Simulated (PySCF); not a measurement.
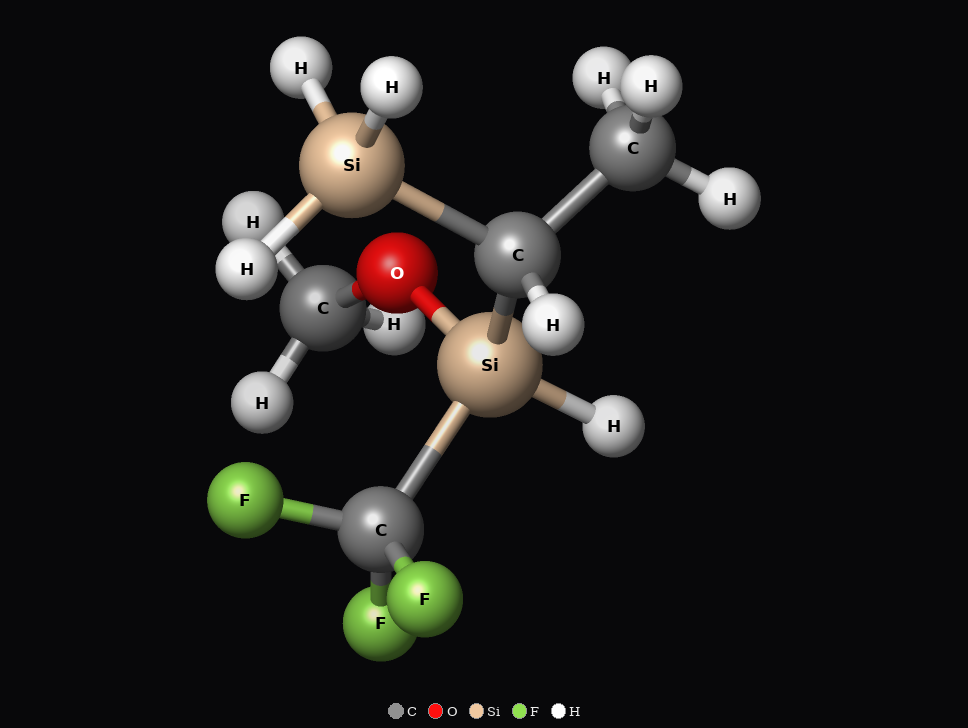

The geometry was computed by an optimisation with GFN2-xTB. No frequency run is at hand to confirm it as a minimum. Properties computed with PBE0/pcSseg-1, gas phase (PySCF 2.14.0).

Predict the main results.

The species is C₄H₁₁F₃OSi₂ (`CO[Si@@H]([C@@H](C)[SiH3])C(F)(F)F`).
- dipole moment: 2.38 D
- HOMO energy (Kohn–Sham orbital): −8.43 eV
- LUMO energy (Kohn–Sham orbital): 0.38 eV
- HOMO–LUMO gap: 8.82 eV

The geometry is semi-empirical. Around Si such bond lengths and angles can be off by a tenth of an ångström or more and by several degrees, and values that hang on the shape move with them.

Cost: the PBE0/pcSseg-1 NMR shielding run behind this (21 atoms in its input) took 2.5 min on one thread of AMD EPYC 7571, with a peak memory of 1.1 GiB. The host was shared, so the time is rough.
